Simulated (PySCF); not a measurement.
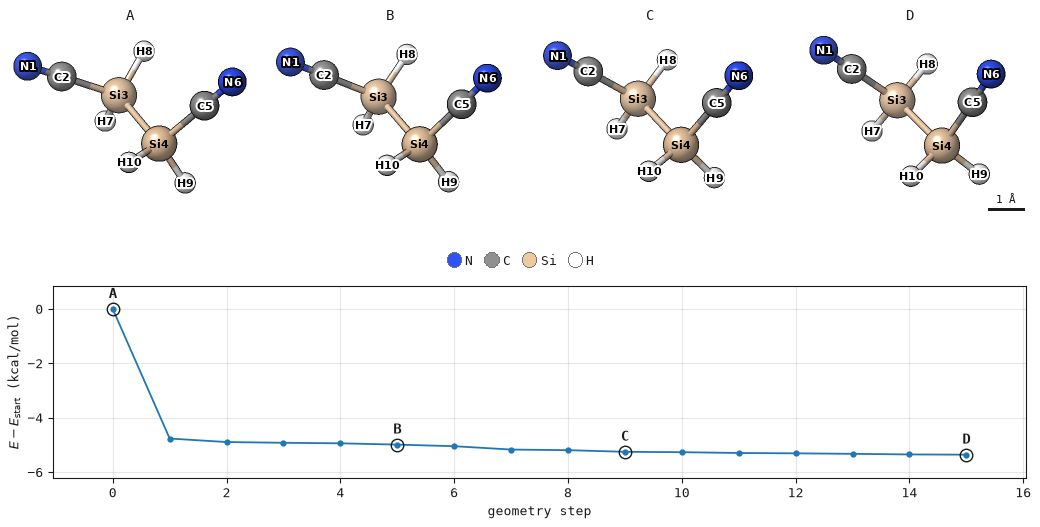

Frames of a relaxation of C2H4N2Si2, marked on the history of the run. Style: ball-and-stick. Shown at a tilt.

The start comes from GFN2-xTB. Its atoms were then displaced at random by about 0.01 Å.

Method: PBE0-D3(BJ)/def2-SVP geometry optimisation, gas phase (PySCF 2.14.0, density-fitted response routines). 

Describe the path.

Answer. The energy falls by 5.35 kcal/mol in 15 geometry steps. The largest moves after the best rigid fit, 0.73 Å, are those of N1 and N6. Largest moves by element: N 0.73 Å, H 0.56 Å, C 0.39 Å, Si 0.16 Å. Near-neighbour distances that change, for instance: N1–C2 1.116 → 1.160 Å, Si3–H7 1.455 → 1.489 Å, Si3–H8 1.462 → 1.488 Å, Si3–Si4 2.373 → 2.348 Å. Among the angles between lasting bonds that change: Si3–Si4–H10 114.5° → 111.5°, C2–Si3–H7 104.8° → 107.8°, Si4–Si3–H8 113.9° → 111.5°. Among other motions, groups turn about Si3–Si4 by about 35°. From step 0 to 5: N1 moves most (0.20 Å), energy −4.98 kcal/mol. From step 5 to 9: N atoms move most (0.30 Å), energy −0.26 kcal/mol. From step 9 to 15: N atoms move most (0.24 Å), energy −0.11 kcal/mol.

```json
{"step": "0", "E − E(0), kcal/mol": "0.00"}
{"step": "1", "E − E(0), kcal/mol": "-4.76"}
{"step": "2", "E − E(0), kcal/mol": "-4.89"}
{"step": "3", "E − E(0), kcal/mol": "-4.92"}
{"step": "4", "E − E(0), kcal/mol": "-4.94"}
{"step": "5", "E − E(0), kcal/mol": "-4.98"}
{"step": "6", "E − E(0), kcal/mol": "-5.04"}
{"step": "7", "E − E(0), kcal/mol": "-5.17"}
{"step": "8", "E − E(0), kcal/mol": "-5.19"}
{"step": "9", "E − E(0), kcal/mol": "-5.25"}
{"step": "10", "E − E(0), kcal/mol": "-5.26"}
{"step": "11", "E − E(0), kcal/mol": "-5.29"}
{"step": "12", "E − E(0), kcal/mol": "-5.31"}
{"step": "13", "E − E(0), kcal/mol": "-5.32"}
{"step": "14", "E − E(0), kcal/mol": "-5.35"}
{"step": "15", "E − E(0), kcal/mol": "-5.35"}
```

Cost: the PBE0-D3(BJ)/def2-SVP geometry optimisation behind this (10 atoms in its input) needed 86 s of wall time on one thread of Arm Neoverse V1, with a peak memory of 0.45 GiB. The host was shared with other jobs.
